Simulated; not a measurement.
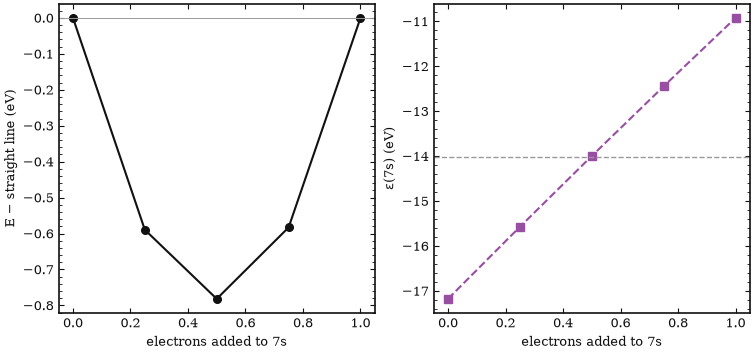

The occupation of the 7s shell is varied from Sg²⁺ ([Rn] 5f14 6d3 7s1) to Sg⁺ ([Rn] 5f14 6d3 7s2), with spherical fractional occupations. The plot shows the total energy less the straight line between the end points, and the eigenvalue of 7s (the dashed line is minus the energy to take the whole electron out). The values are computed.

> Was this Hartree-Fock or a semilocal functional, and how does the plot tell?

It was a semilocal functional (LDA, GGA or meta-GGA): non-relativistic Kohn-Sham, PBE, spin-unpolarised, spherical densities, point nucleus, computed with the in-house radial solver. The curve is convex (below the straight line), with the largest deviation among the points computed, −0.78 eV, at 0.5. The end points differ by 14.0 eV, the energy to take the electron out. The eigenvalue, which is the slope of the energy (Janak's theorem), moves from −17.2 eV at 0 to −10.9 eV at 1; for a straight line it would stay constant, and a parabola would sag by an eighth of this change, scaled to a whole electron, 0.78 eV. Convexity is the delocalisation error: fractional charges are too low in energy. For an s shell Hartree-Fock would as a rule bend the other way.

Cost: 5 timed runs behind this took 0.15 to 0.16 s of wall time each (median 0.15 s), on one thread (processor not recorded).
